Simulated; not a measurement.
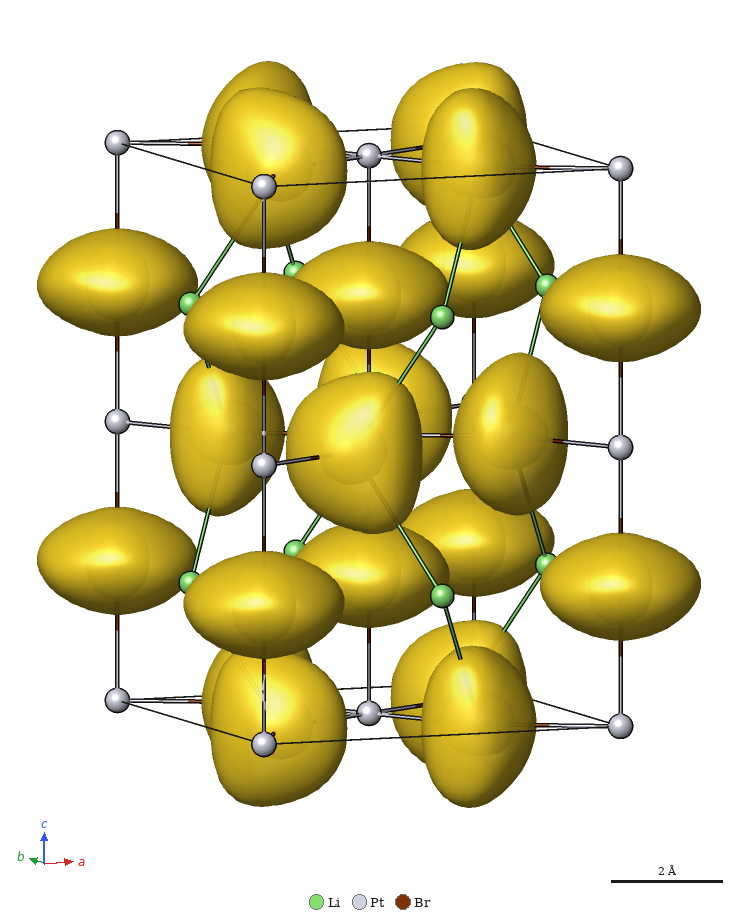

Figure. LiPtBr3. Isosurface of the ELF at 0.7 (yellow), seen slightly off an axis. Only the valence region is drawn (cores and ρ < 0.01 e/Å³ removed). Sticks mark near contacts.

Space group I4/mcm; a cell that goes back to a database of computed crystals (as listed there, or changed since), not necessarily the ambient phase; started from the SrTiO3-140 prototype, which need not be the ambient phase.

Method: DFT, PBEsol, plane waves, PAW.

```yaml
crystal:
  lattice:
    - [6.99702, 0.00000, 0.00000]
    - [0.00000, 6.99702, 0.00000]
    - [0.00000, 0.00000, 10.20200]
  atoms:
    - { symbol: Li, position: [0.00000, 0.50000, 0.25000] }
    - { symbol: Li, position: [0.50000, 0.00000, 0.75000] }
    - { symbol: Li, position: [0.50000, 0.00000, 0.25000] }
    - { symbol: Li, position: [0.00000, 0.50000, 0.75000] }
    - { symbol: Pt, position: [0.00000, 0.00000, 0.00000] }
    - { symbol: Pt, position: [0.50000, 0.50000, 0.50000] }
    - { symbol: Pt, position: [0.00000, 0.00000, 0.50000] }
    - { symbol: Pt, position: [0.50000, 0.50000, 0.00000] }
    - { symbol: Br, position: [0.32322, 0.82322, 0.00000] }
    - { symbol: Br, position: [0.82322, 0.32322, 0.50000] }
    - { symbol: Br, position: [0.17678, 0.32322, 0.00000] }
    - { symbol: Br, position: [0.67678, 0.82322, 0.50000] }
    - { symbol: Br, position: [0.32322, 0.17678, 0.50000] }
    - { symbol: Br, position: [0.82322, 0.67678, 0.00000] }
    - { symbol: Br, position: [0.67678, 0.17678, 0.00000] }
    - { symbol: Br, position: [0.17678, 0.67678, 0.50000] }
    - { symbol: Br, position: [0.00000, 0.00000, 0.75000] }
    - { symbol: Br, position: [0.50000, 0.50000, 0.25000] }
    - { symbol: Br, position: [0.00000, 0.00000, 0.25000] }
    - { symbol: Br, position: [0.50000, 0.50000, 0.75000] }
```

Question: Identify the bonds, lone pairs and shells in this picture.

Answer: At this value the surface marks out twelve regions wrapped around Br (the valence shell of each), counted in one cell of 20 atoms. Regions shared between cells count once. Profiles from the grid: Pt–Br (2.55 Å): the ELF is about 0.35 at the midpoint. Li–Br (3.09 Å): the ELF is about 0.75 at the midpoint (a closed-shell, largely ionic contact).

The PBEsol relaxation behind this (10 atoms in its input) took 25 s on 4 threads of Arm Neoverse V1, with a peak memory of 0.74 GiB. The command was `dft run input.yaml --threads 4 --pin off --max-ram 4608MiB --backend cpu --events-out ev --progress --plain --runs-dir out`. The host was shared with other jobs. The program was a development build.
